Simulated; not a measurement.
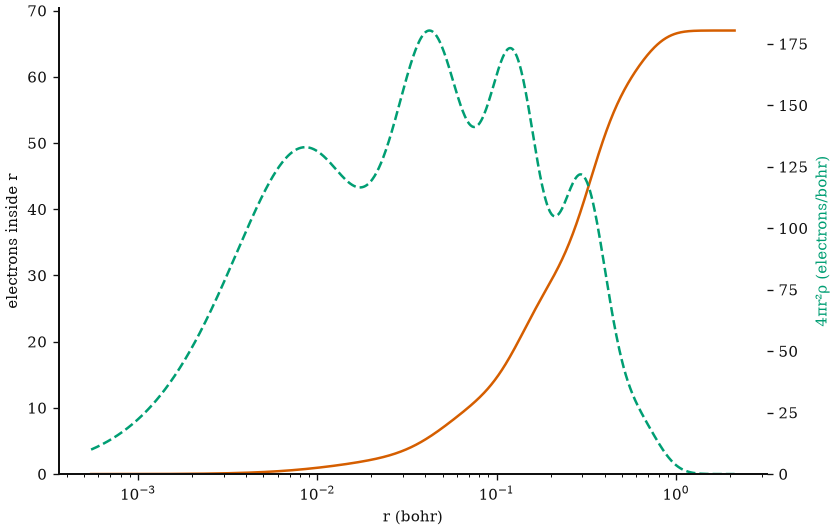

U²⁵⁺ (Z = 92, 67 electrons) in the configuration [Kr] 4d10 4f14 5s2 5p5. Level of theory: scalar-relativistic Kohn-Sham, PBE, spin-unpolarised, spherical densities, point nucleus. Computed with the in-house radial solver.

```
Z 92
configuration [Kr] 4d10 4f14 5s2 5p5
relativity scalar-relativistic
functional pbe,pbe
spin unpolarised
nucleus point
c 137.035999084
```

The plot shows the number of electrons inside radius r (solid) and the radial density 4πr²ρ (dashed).

**What does the plot show?**

The count levels off at 67 electrons. Half of them lie within 0.241 bohr, 90 % within 0.577 bohr and 99 % within 0.951 bohr. The radial density has minima at 0.0173, 0.0749 and 0.212 bohr, where the count stands at 1.8, 10.8 and 30.3; these part the shells that the density resolves.

Cost: the run behind this took 0.23 s on one thread (processor not recorded).
